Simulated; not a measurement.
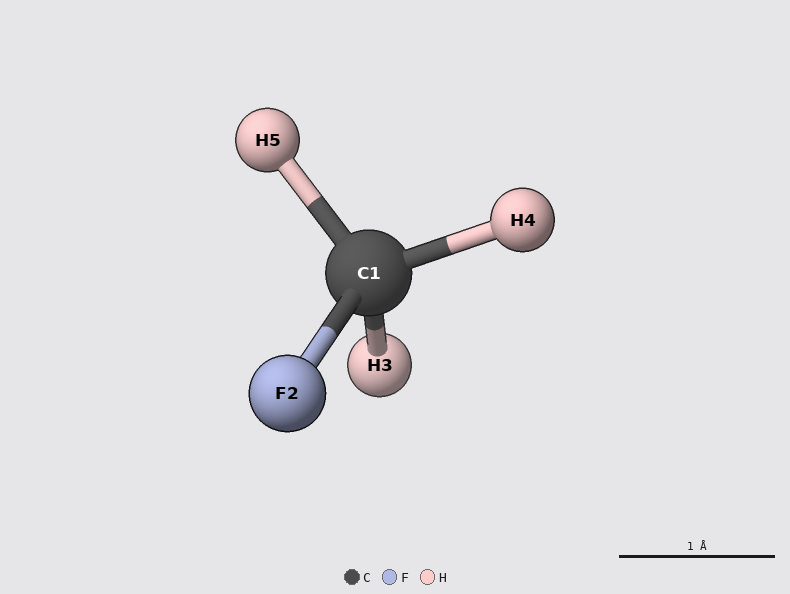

Numbered structure. The computed structure is the end point of a PBE0-D4/def2-TZVP optimisation. No frequency run is at hand to confirm it as a minimum.

List the bonds and their lengths.

```tsv
bond	length (Å)
C1–F2	1.376
C1–H3	1.092
C1–H4	1.092
C1–H5	1.092
```

The PBE0-D4/def2-TZVP relaxation behind this (5 atoms in its input) took 1.8 s of wall time on 4 threads of Arm Neoverse V1. The host was shared with other jobs. The program was a development build.
